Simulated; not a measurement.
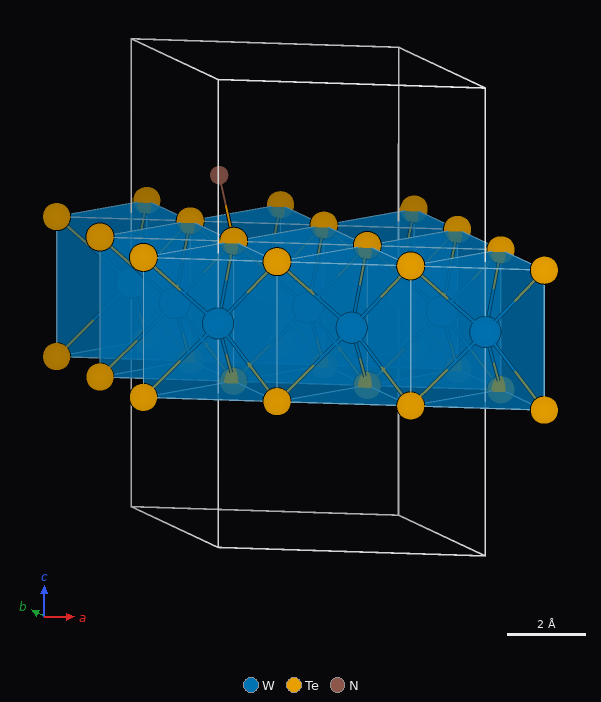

Fig. 1: The input geometry (polyhedral view of the cell of the calculation, with the vacuum cut short, seen slightly off an axis; polyhedra are completed across the faces of the cell). An atom can appear more than once, as a periodic image.

**Run report: W$_{4}$Te$_{8}$N, geometry relaxation (part 1 of 3)**

W$_{4}$Te$_{8}$N (slab, 13 atoms in the cell), computed with DFT PBE+D3(BJ), scalar-relativistic, plane waves, PAW, PAW set soft_1, spin-polarised.

The input holds or restrains some coordinates. Forces given for the steps count only the free coordinates. Figures and captions count atoms from 1; the log counts them from 0 in places.

## Input
```yaml
crystal:
  lattice:
    - [7.019675483, 1.0e-10, 0.0]
    - [-3.5098377415, 6.0792172946, 0.0]
    - [0.0, 0.0, 19.1482048704]
  atoms:
    - { symbol: W, position: [0.0, 0.0, 0.3041591875] }
    - { symbol: W, position: [0.0, 0.5, 0.3041591875] }
    - { symbol: W, position: [0.5, 0.0, 0.3041591875] }
    - { symbol: W, position: [0.5, 0.5, 0.3041591875] }
    - { symbol: Te, position: [0.1666666667, 0.3333333333, 0.3994215083] }
    - { symbol: Te, position: [0.1666666667, 0.8333333333, 0.3994215083] }
    - { symbol: Te, position: [0.6666666667, 0.3333333333, 0.3994215083] }
    - { symbol: Te, position: [0.6666666667, 0.8333333333, 0.3994215083] }
    - { symbol: Te, position: [0.1666666667, 0.3333333333, 0.2088968667] }
    - { symbol: Te, position: [0.1666666667, 0.8333333333, 0.2088968667] }
    - { symbol: Te, position: [0.6666666667, 0.3333333333, 0.2088968667] }
    - { symbol: Te, position: [0.6666666667, 0.8333333333, 0.2088968667] }
    - { symbol: "N", position: [0.1666666667, 0.5, 0.4802790683], spin: 3.0 }
basis:
  ecutwfc: 420
kpoints:
  mp_grid: { grid: [6, 6, 1] }
hamiltonian:
  xc: pbe
  pseudopotentials: { kind: paw, paw: { folder: soft_1 } }
  dispersion: d3bj
scf:
  occupations: { method: gaussian, width: 0.05 }
output:
  forces: true
  eigenvalues: true
  populations: true
magnetization:
  spin_polarized: true
relax:
  adjacent_minimum: "off"
  f_tol: 0.025
  max_steps: 16
  constraints:
    - { sites: [0, 1, 2, 3, 4, 5, 6, 7, 8, 9, 10, 11] }
    - { sites: [12], fix: xy }
efield:
  axis: 3
  dipole_correction: true
  ramp_width: 0.04
```

Hardware: 4 threads of Arm Neoverse V1, 24 GiB of memory available, shared host.

Launched with:
```bash
dft run input.yaml --threads 4 --pin off --max-ram 12288MiB --backend cpu --events-out ev --progress --plain --runs-dir out
```

## Output
```
Engine: dft, aarch64-unknown-linux-gnu
Pseudopotentials: kind: paw
Pseudopotential: W, paw, valence charge 14, recommended cutoff 420 eV (normal), [file]
Pseudopotential: Te, paw, valence charge 16, recommended cutoff 420 eV (normal), [file]
Pseudopotential: N, paw, valence charge 5, recommended cutoff 420 eV (normal), [file]
Functional definition: PBE
  parameter kappa = 0.804
  parameter beta = 0.06672455060314922
  exchange = pbe_x(kappa = kappa, mu = beta*pi^2/3)
  correlation = pbe_c(beta = beta)
Crystal: 13 atoms, lattice volume = 817.133 Å³
Basis set: ecut = 420 eV, 15909 PW (Γ), exchange–correlation on 96×96×256 points (8 copies of the dense FFT grid, shifted against one another)
Bands: 116, of which v1, the nominal top of the filled ones, is band 95 counted from 1 (94 counted from 0)
Symmetry: 1 space group operations
k-points: 20 of 36 (time reversal used)
Non-local potential: W, projectors of the file, l = 0: 3, l = 1: 2, l = 2: 2, l = 3: 1
Non-local potential: Te, projectors of the file, l = 0: 2, l = 1: 2, l = 2: 2, l = 3: 1
Non-local potential: N, projectors of the file, l = 0: 2, l = 1: 2, l = 2: 1
PAW form: soft (Blöchl's): semilocal exchange-correlation on the pseudo side does not see the compensation charge
PAW one-centre angular grid: W, 590 points (default); XC on 64 Gauss nodes
PAW one-centre angular grid: Te, 590 points (default); XC on 64 Gauss nodes
PAW one-centre angular grid: N, 110 points (default); XC on 64 Gauss nodes
Initial density: superposition of atomic densities (neutral atoms: chi_scale 0, normalization atom)
Starting moments: Σ|m| = 3 μB on 1 of 13 sites
Initial wavefunctions: pseudopotential atomic-orbital guess
Functional: x = pbe(κ = 0.804, μ = 0.2195149727645171), c = pbe(β = 0.06672455060314922)
SCF iter   1: F=—  HF=-97768.645711 eV  |F-HF|=—  |Δ(HF+E_count)|=         —  Δρ=1.66e-2 (↑1.21e-2 ↓1.66e-2)  dr2=1.06e1  dr2_m=8.04e-1  M=1.633 μB ∫|m|=1.947 μB  β_m=0.66  ethr=3.10e-3  p=-0.000 e·Å  D=-1.37e-6 V/Å  ΔV_dip=0.00 eV  dr2_dipole=5.06e-3  V_vac-E_F(+/−)=5.22/5.22 eV  ⟨swp⟩=8.7  Hψ=20866  notcnv=0  defer=44
Mixer restart at iter 1: flushing history
efield: sawtooth ramp at fractional position 0.8246 (placed from the atoms, in the widest stretch of the axis that holds none; the zero of the levels goes with the place), width 0.0400; the density the first Hamiltonian is built on has a dipole p = -0.000 e·Å; the dipole correction subtracts the counter field D = -1.37e-6 V/Å, which shifts the + side's vacuum level by +0.00 eV against the − side's; the planar-averaged density in the ramp window peaks in size at 2.6e-6 e/Å³
preconditioner: auto → LDOS  [metal: Δε(μ)=0.033 eV  Ē_g=7.748 eV  σ=0.050 eV  W_gap=0.36  n_scr=138 (ndim 8)  ℏωp=11.3 eV  f_vac=0.594  D(μ)=7.32/eV (n_scr^D=36)]
spin=Collinear: LDOS preconditioning applied to the charge; magnetization (m = ρ↑ − ρ↓) channel mixes plain (no charge-response kernel on spin).
SCF iter   2: F=—  HF=-97768.242070 eV  |F-HF|=—  |Δ(HF+E_count)|=   4.04e-1  Δρ=1.23e-2 (↑8.34e-3 ↓1.23e-2)  dr2=2.48e0  dr2_m=4.46e-1  M=1.014 μB ∫|m|=1.666 μB  β_m=0.55  ethr=3.10e-3  p=-0.181 e·Å  D=-4.00e-2 V/Å  ΔV_dip=0.77 eV  dr2_dipole=5.80e-2  V_vac-E_F(+/−)=4.96/4.20 eV  ⟨swp⟩=2.3  Hψ=6654  notcnv=0  defer=590  κ⁻¹=1.0e0(r=1)
preconditioner: auto → Resta (q_TF=auto, 2.138 Å⁻¹)  ε∞=3.1  [insulator: Δε(μ)=0.075 eV  Ē_g=7.862 eV  σ=0.050 eV  W_gap=0.68  n_scr=138 (ndim 8)  ℏωp=11.4 eV  f_vac=0.596  D(μ)=0.70/eV (n_scr^D=2)  ε∞_Penn≈3.1  vacuum switching on, ρ_ref=4.5e-3 e/Å³]
spin=Collinear: Resta preconditioning applied to the charge; magnetization (m = ρ↑ − ρ↓) channel mixes plain (no charge-response kernel on spin).
density mixer auto → broyden: gapped, with many states about μ (density of states about μ 0.51 of a free-electron gas's, 138 screened modes)
SCF iter   3: F=—  HF=-97768.597600 eV  |F-HF|=—  |Δ(HF+E_count)|=   3.56e-1  Δρ=7.17e-3 (↑4.91e-3 ↓7.17e-3)  dr2=7.61e-1  dr2_m=1.26e-1  M=1.000 μB ∫|m|=1.464 μB  β_m=1.00  ethr=1.31e-3  p=-0.145 e·Å  D=-3.20e-2 V/Å  ΔV_dip=0.61 eV  dr2_dipole=3.92e-2  V_vac-E_F(+/−)=4.93/4.32 eV  ⟨swp⟩=2.4  Hψ=6203  notcnv=0  defer=603  κ⁻¹=2.5e-1(r=2)
SCF iter   4: F=—  HF=-97768.776256 eV  |F-HF|=—  |Δ(HF+E_count)|=   1.79e-1  Δρ=3.45e-3 (↑3.11e-3 ↓3.45e-3)  dr2=2.89e-1  dr2_m=9.97e-3  M=1.000 μB ∫|m|=1.345 μB  β_m=0.40  ethr=4.03e-4  p=-0.222 e·Å  D=-4.92e-2 V/Å  ΔV_dip=0.94 eV  dr2_dipole=3.12e-4  V_vac-E_F(+/−)=5.17/4.23 eV  ⟨swp⟩=2.5  Hψ=6073  notcnv=0  defer=602  κ⁻¹=5.4e-2(r=3)
SCF iter   5: F=—  HF=-97769.019407 eV  |F-HF|=—  |Δ(HF+E_count)|=         —  Δρ=1.95e-3 (↑1.95e-3 ↓1.87e-3)  dr2=7.00e-2  dr2_m=7.61e-3  M=1.000 μB ∫|m|=1.167 μB  β_m=0.75  ethr=1.53e-4  p=-0.249 e·Å  D=-5.51e-2 V/Å  ΔV_dip=1.05 eV  dr2_dipole=8.00e-4  V_vac-E_F(+/−)=5.39/4.34 eV  ⟨swp⟩=2.5  Hψ=6677  notcnv=0  defer=606  κ⁻¹=5.4e-2(r=3)
SCF iter   6: F=—  HF=-97768.940258 eV  |F-HF|=—  |Δ(HF+E_count)|=   7.91e-2  Δρ=1.32e-3 (↑1.09e-3 ↓1.32e-3)  dr2=2.96e-2  dr2_m=1.87e-3  M=1.000 μB ∫|m|=1.166 μB  β_m=1.00  ethr=3.70e-5  p=-0.263 e·Å  D=-5.82e-2 V/Å  ΔV_dip=1.11 eV  dr2_dipole=2.27e-5  V_vac-E_F(+/−)=5.43/4.32 eV  ⟨swp⟩=2.0  Hψ=6621  notcnv=0  defer=605  κ⁻¹=1.8e-3(r=4)
SCF iter   7: F=—  HF=-97768.908466 eV  |F-HF|=—  |Δ(HF+E_count)|=   3.18e-2  Δρ=6.56e-4 (↑4.68e-4 ↓6.56e-4)  dr2=5.07e-3  dr2_m=9.93e-4  M=1.000 μB ∫|m|=1.220 μB  β_m=1.00  ethr=1.56e-5  p=-0.271 e·Å  D=-6.00e-2 V/Å  ΔV_dip=1.15 eV  dr2_dipole=8.20e-5  V_vac-E_F(+/−)=5.39/4.24 eV  ⟨swp⟩=2.0  Hψ=6334  notcnv=0  defer=606  κ⁻¹=2.8e-4(r=5)
SCF iter   8: F=—  HF=-97768.912140 eV  |F-HF|=—  |Δ(HF+E_count)|=   3.67e-3  Δρ=2.71e-4 (↑2.45e-4 ↓2.71e-4)  dr2=1.81e-3  dr2_m=1.74e-4  M=1.000 μB ∫|m|=1.247 μB  β_m=1.00  ethr=2.68e-6  p=-0.268 e·Å  D=-5.94e-2 V/Å  ΔV_dip=1.14 eV  dr2_dipole=2.65e-5  V_vac-E_F(+/−)=5.34/4.20 eV  ⟨swp⟩=2.5  Hψ=6312  notcnv=0  defer=606  κ⁻¹=2.6e-4(r=6)
SCF iter   9: F=—  HF=-97768.912253 eV  |F-HF|=—  |Δ(HF+E_count)|=   1.13e-4  Δρ=1.62e-4 (↑1.37e-4 ↓1.62e-4)  dr2=5.67e-4  dr2_m=5.26e-5  M=1.000 μB ∫|m|=1.250 μB  β_m=1.00  ethr=9.57e-7  p=-0.266 e·Å  D=-5.89e-2 V/Å  ΔV_dip=1.13 eV  dr2_dipole=2.85e-5  V_vac-E_F(+/−)=5.32/4.19 eV  ⟨swp⟩=2.0  Hψ=6181  notcnv=0  defer=606  κ⁻¹=5.2e-5(r=7)
SCF iter  10: F=—  HF=-97768.911883 eV  |F-HF|=—  |Δ(HF+E_count)|=   3.70e-4  Δρ=1.22e-4 (↑8.36e-5 ↓1.22e-4)  dr2=1.81e-4  dr2_m=1.69e-5  M=1.000 μB ∫|m|=1.239 μB  β_m=1.00  ethr=3.00e-7  p=-0.263 e·Å  D=-5.83e-2 V/Å  ΔV_dip=1.12 eV  dr2_dipole=6.53e-7  V_vac-E_F(+/−)=5.31/4.20 eV  ⟨swp⟩=2.0  Hψ=6180  notcnv=0  defer=606  κ⁻¹=9.4e-6(r=8)
SCF iter  11: F=—  HF=-97768.911928 eV  |F-HF|=—  |Δ(HF+E_count)|=   4.47e-5  Δρ=7.17e-5 (↑5.62e-5 ↓7.17e-5)  dr2=7.26e-5  dr2_m=2.84e-6  M=1.000 μB ∫|m|=1.236 μB  β_m=1.00  ethr=9.59e-8  p=-0.263 e·Å  D=-5.82e-2 V/Å  ΔV_dip=1.11 eV  dr2_dipole=2.99e-6  V_vac-E_F(+/−)=5.31/4.20 eV  ⟨swp⟩=2.9  Hψ=6374  notcnv=0  defer=606  κ⁻¹=1.0e-5(r=8)
SCF iter  12: F=—  HF=-97768.911939 eV  |F-HF|=—  |Δ(HF+E_count)|=   1.09e-5  Δρ=3.29e-5 (↑3.29e-5 ↓1.95e-5)  dr2=1.47e-5  dr2_m=1.54e-6  M=1.000 μB ∫|m|=1.235 μB  β_m=1.00  ethr=3.84e-8  p=-0.261 e·Å  D=-5.79e-2 V/Å  ΔV_dip=1.11 eV  dr2_dipole=1.77e-7  V_vac-E_F(+/−)=5.31/4.20 eV  ⟨swp⟩=2.2  Hψ=6193  notcnv=0  defer=606  κ⁻¹=5.1e-5(r=8)
SCF iter  13: F=—  HF=-97768.911935 eV  |F-HF|=—  |Δ(HF+E_count)|=   3.53e-6  Δρ=2.29e-5 (↑2.05e-5 ↓2.29e-5)  dr2=3.23e-6  dr2_m=2.96e-6  M=1.000 μB ∫|m|=1.236 μB  β_m=1.00  ethr=7.80e-9  p=-0.261 e·Å  D=-5.78e-2 V/Å  ΔV_dip=1.11 eV  dr2_dipole=9.96e-8  V_vac-E_F(+/−)=5.31/4.20 eV  ⟨swp⟩=16.3  Hψ=24780  notcnv=0  κ⁻¹=2.9e-4(r=8)
SCF iter  14: F=—  HF=-97768.911943 eV  |F-HF|=—  |Δ(HF+E_count)|=   7.96e-6  Δρ=2.26e-5 (↑8.04e-6 ↓2.26e-5)  dr2=1.83e-6  dr2_m=1.17e-6  M=1.000 μB ∫|m|=1.236 μB  β_m=1.00  ethr=1.71e-9  p=-0.261 e·Å  D=-5.78e-2 V/Å  ΔV_dip=1.11 eV  dr2_dipole=5.19e-9  V_vac-E_F(+/−)=5.31/4.20 eV  ⟨swp⟩=5.0  Hψ=14078  notcnv=0  κ⁻¹=9.9e-5(r=8)
SCF iter  15: F=—  HF=-97768.911945 eV  |F-HF|=—  |Δ(HF+E_count)|=   2.26e-6  Δρ=1.77e-5 (↑6.18e-6 ↓1.77e-5)  dr2=1.67e-6  dr2_m=4.61e-7  M=1.000 μB ∫|m|=1.236 μB  β_m=1.00  ethr=9.70e-10  p=-0.261 e·Å  D=-5.78e-2 V/Å  ΔV_dip=1.11 eV  dr2_dipole=8.28e-10  V_vac-E_F(+/−)=5.31/4.20 eV  ⟨swp⟩=4.0  Hψ=12540  notcnv=0  κ⁻¹=3.8e-5(r=8)
SCF iter  16: F=-97768.911947 eV  HF=-97768.911947 eV  |F-HF|=3.13e-7  |Δ(HF+E_count)|=   1.32e-6  Δρ=6.55e-6 (↑5.55e-6 ↓6.55e-6)  dr2=6.04e-7  dr2_m=3.15e-8  M=1.000 μB ∫|m|=1.236 μB  ethr=8.84e-10  p=-0.261 e·Å  D=-5.78e-2 V/Å  ΔV_dip=1.11 eV  dr2_dipole=1.69e-8  V_vac-E_F(+/−)=5.31/4.20 eV  ⟨swp⟩=5.0  Hψ=13336  notcnv=0
SCF 1 converged in 16 iterations: F = -97768.911947 eV  dr2 = 6.04e-7
  greatest PAW one-centre occupation: 0.999 electrons in one spin orbital (limit 2), on the W atom at site 1 (counted from 0), in its partial waves of l = 0
relax step   1: F+E_penalty+E_count = -97768.91194710 eV  Δ(F+E_penalty+E_count) = +0.000e0 eV  max|allowed force component| = 2.561e-1 eV/Å  Δτ_max = 0.0000 Å  (16 SCF iters, dr2 threshold 1.56e-5 eV, accepted)
Initial density: handed on by an earlier stage of this run
Starting moments: Σ|m| = 3 μB on 1 of 13 sites; this step starts from the density that it was given
Initial wavefunctions: those handed on with the density
iter 1 solved again at ethr=5.10e-7 eV; its pass at ethr=3.10e-3 eV (dr2=9.64e-4 eV) is discarded
```

Time and hardware: the PBE+D3(BJ) relaxation behind this (13 atoms in its input) took 8.5 min of wall time on 4 threads of Arm Neoverse V1. The machine was shared, and the program was a development build.
